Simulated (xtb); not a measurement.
## Energy and gradient calculation, with input and output: AlNH₃Cl₃

The run: energy and gradient calculation of AlNH₃Cl₃ (Al(NH3)Cl3). Method and program: GFN0-xTB (xtb 6.7.1).

The geometry comes from this level: GFN2-xTB.

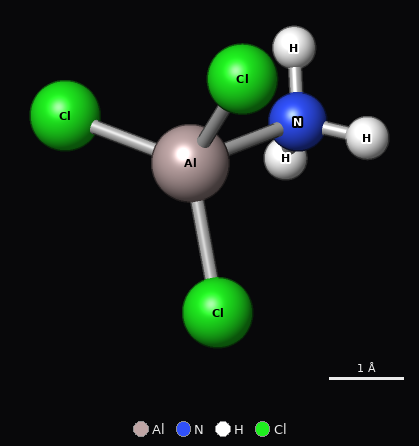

**Figure 1.** The structure (ball-and-stick view, seen at a tilt). Sticks mark near contacts.

## Input (start.xyz)
```
8
start
Al    -0.00403000     0.00436000    -1.09494000
N      0.00217000    -0.00357000     1.05662000
H     -0.94677000     0.03277000     1.42046000
H      0.51213000     0.79969000     1.41610000
H      0.44812000    -0.84774000     1.40693000
Cl     2.02537000    -0.01853000    -1.40363000
Cl    -1.00045000     1.77343000    -1.39492000
Cl    -1.03652000    -1.74041000    -1.40662000
```

Launched with:
```bash
xtb start.xyz --gfn 0 --grad --chrg 0 | tee run.log
```

## The program's output
```
* xtb version 6.7.1
   ID    Z sym.   atoms
    1   13 Al     1
    2    7 N      2
    3    1 H      3-5
    4   17 Cl     6-8

           -------------------------------------------------
          |                Calculation Setup                |
           -------------------------------------------------

          program call               : xtb start.xyz --gfn 0 --grad --chrg 0
          coordinate file            : start.xyz
          omp threads                :                     1

           -------------------------------------------------
          |                 G F N 0 - x T B                 |
           -------------------------------------------------

      * Hamiltonian:
        H0-scaling (s, p, d)           2.000000    2.486800    2.270000
        zeta-weighting                 1.000000
      * Dispersion:
        s8                             2.850000
        a1                             0.800000
        a2                             4.600000
        s9                             0.000000
      * Repulsion:
        kExp                           1.500000
        rExp                           1.000000
      * Coulomb:
        alpha                          0.000000
        third order                    atomic
        anisotropic                    false
      * Polar bond correction:
        rad-shift                      0.053700
        strength                      -0.012900
        en-exp                         3.484700
        en-scale                       0.509700

          ...................................................
          :                      SETUP                      :
          :.................................................:
          :  # basis functions                  50          :
          :  # atomic orbitals                  46          :
          :  # shells                           20          :
          :  # electrons                        32          :
          :  electronic temp.          300.0000000     K    :
          :  accuracy                    1.0000000          :
          :  -> integral cutoff          0.2500000E+02      :
          :  -> integral neglect         0.1000000E-07      :
          ...................................................
  Checking positiv definite overlap ...  done.

         #    Occupation            Energy/Eh            Energy/eV
      -------------------------------------------------------------
         1        2.0000           -0.9783148             -26.6213
       ...           ...                  ...                  ...
        10        2.0000           -0.4752289             -12.9316
        11        2.0000           -0.4561051             -12.4113
        12        2.0000           -0.4560898             -12.4108
        13        2.0000           -0.4544727             -12.3668
        14        2.0000           -0.4501486             -12.2492
        15        2.0000           -0.4501020             -12.2479
        16        2.0000           -0.4487041             -12.2099 (HOMO)
        17                         -0.2085384              -5.6746 (LUMO)
        18                         -0.1668998              -4.5416
        19                         -0.1322173              -3.5978
        20                         -0.1321002              -3.5946
        21                         -0.0911837              -2.4812
       ...                                ...                  ...
        46                          1.3688542              37.2484
      -------------------------------------------------------------
                  HL-Gap            0.2401657 Eh            6.5352 eV
             Fermi-level            0.0000000 Eh            0.0000 eV

 EHT (total)                   0 d,  0 h,  0 min,  0.005 sec
 EHT setup                      ...        0 min,  0.000 sec (  2.247%)
 Coordination number            ...        0 min,  0.000 sec (  0.718%)
 EEQ model density              ...        0 min,  0.000 sec (  0.699%)
 D4 Dispersion                  ...        0 min,  0.000 sec (  2.266%)
 Integral evaluation            ...        0 min,  0.002 sec ( 32.314%)
 Cholesky factorization         ...        0 min,  0.000 sec (  1.219%)
 Zeroth order Hamiltonian       ...        0 min,  0.001 sec ( 11.263%)
 Gradient calculation           ...        0 min,  0.002 sec ( 47.205%)

         :::::::::::::::::::::::::::::::::::::::::::::::::::::
         ::                     SUMMARY                     ::
         :::::::::::::::::::::::::::::::::::::::::::::::::::::
         :: total energy             -18.873908102289 Eh    ::
         :: gradient norm              0.034627231978 Eh/a0 ::
         :: HOMO-LUMO gap              6.535241823663 eV    ::
         ::.................................................::
         :: H0 energy                -18.837003156649 Eh    ::
         :: repulsion energy           0.089830924204 Eh    ::
         :: electrostat energy        -0.124024152970 Eh    ::
         :: -> Gsolv                   0.000000000000 Eh    ::
         ::    -> Gsasa                0.000000000000 Eh    ::
         ::    -> Gshift               0.000000000000 Eh    ::
         :: dispersion energy         -0.002711716874 Eh    ::
         :: short-range corr.          0.000000000000 Eh    ::
         :: add. restraining           0.000000000000 Eh    ::
         :: total charge               0.000000000000 e     ::
         :::::::::::::::::::::::::::::::::::::::::::::::::::::

           -------------------------------------------------
          |                Property Printout                |
           -------------------------------------------------

    * Orbital Energies and Occupations

         #    Occupation            Energy/Eh            Energy/eV
      -------------------------------------------------------------
         1        2.0000           -0.9783148             -26.6213
       ...           ...                  ...                  ...
         4        2.0000           -0.7035733             -19.1452
         5        2.0000           -0.5634018             -15.3309
         6        2.0000           -0.5632455             -15.3267
         7        2.0000           -0.5037434             -13.7076
         8        2.0000           -0.4845298             -13.1847
         9        2.0000           -0.4752775             -12.9330
        10        2.0000           -0.4752289             -12.9316
        11        2.0000           -0.4561051             -12.4113
        12        2.0000           -0.4560898             -12.4108
        13        2.0000           -0.4544727             -12.3668
        14        2.0000           -0.4501486             -12.2492
        15        2.0000           -0.4501020             -12.2479
        16        2.0000           -0.4487041             -12.2099 (HOMO)
        17                         -0.2085384              -5.6746 (LUMO)
        18                         -0.1668998              -4.5416
        19                         -0.1322173              -3.5978
        20                         -0.1321002              -3.5946
        21                         -0.0911837              -2.4812
        22                         -0.0845964              -2.3020
        23                         -0.0845476              -2.3007
        24                         -0.0661472              -1.8000
        25                         -0.0661268              -1.7994
        26                         -0.0656329              -1.7860
        27                         -0.0656259              -1.7858
       ...                                ...                  ...
        46                          1.3688542              37.2484
      -------------------------------------------------------------
                  HL-Gap            0.2401657 Eh            6.5352 eV
             Fermi-level            0.0000000 Eh            0.0000 eV

     #   Z          covCN         q      C6AA      α(0)
     1  13 Al       3.016     0.425   135.608    22.677
     2   7 N        3.289    -1.199    61.916    11.782
     3   1 H        0.860     0.409     0.463     1.066
     4   1 H        0.860     0.409     0.463     1.066
     5   1 H        0.860     0.409     0.463     1.066
     6  17 Cl       0.769    -0.151   101.747    15.418
     7  17 Cl       0.769    -0.151   101.742    15.417
     8  17 Cl       0.769    -0.151   101.746    15.418

 Mol. C6AA /au·bohr⁶  :       2652.038988
 Mol. C8AA /au·bohr⁸  :     123120.670786
 Mol. α(0) /au        :         83.910161

Wiberg/Mayer (AO) data.
largest (>0.10) Wiberg bond orders for each atom

 ---------------------------------------------------------------------------
     #   Z sym  total        # sym  WBO       # sym  WBO       # sym  WBO
 ---------------------------------------------------------------------------
     1  13 Al   2.815 --     8 Cl   0.808     7 Cl   0.808     6 Cl   0.806
                             2 N    0.364
     2   7 N    3.309 --     3 H    0.964     4 H    0.964     5 H    0.964
                             1 Al   0.364
     3   1 H    0.971 --     2 N    0.964
     4   1 H    0.971 --     2 N    0.964
     5   1 H    0.971 --     2 N    0.964
     6  17 Cl   0.880 --     1 Al   0.806
     7  17 Cl   0.882 --     1 Al   0.808
     8  17 Cl   0.882 --     1 Al   0.808
 ---------------------------------------------------------------------------

Topologies differ in total number of bonds
Writing topology from bond orders to xtbtopo.mol

 dipole moment from electron density (au)
     X       Y       Z
   0.0044  -0.0095   2.5881  total (Debye):    6.578

           -------------------------------------------------
          | TOTAL ENERGY              -18.873908102289 Eh   |
          | GRADIENT NORM               0.034627231978 Eh/α |
          | HOMO-LUMO GAP               6.535241823663 eV   |
           -------------------------------------------------

------------------------------------------------------------------------
------------------------------------------------------------------------
 total:
 *  cpu-time:     0 d,  0 h,  0 min,  0.017 sec
 * ratio c/w:     0.999 speedup
 SCF:
 *  cpu-time:     0 d,  0 h,  0 min,  0.005 sec
 * ratio c/w:     1.000 speedup
```

## Standard error
```
normal termination of xtb
```

## Summary

```csv
quantity,value
outcome,converged
electrons treated,32
total energy,−18.873908 hartree
dispersion energy,−0.002712 hartree
basis functions,50
largest force,0.900 eV/Å
HOMO,−12.21 eV
LUMO,−5.67 eV
dipole moment,6.58 D
hardware,"1 thread of Intel Xeon @ 2.50GHz (Skylake/Cascade Lake), 160 GiB of memory available, shared host"
peak memory,0.07 GiB
```
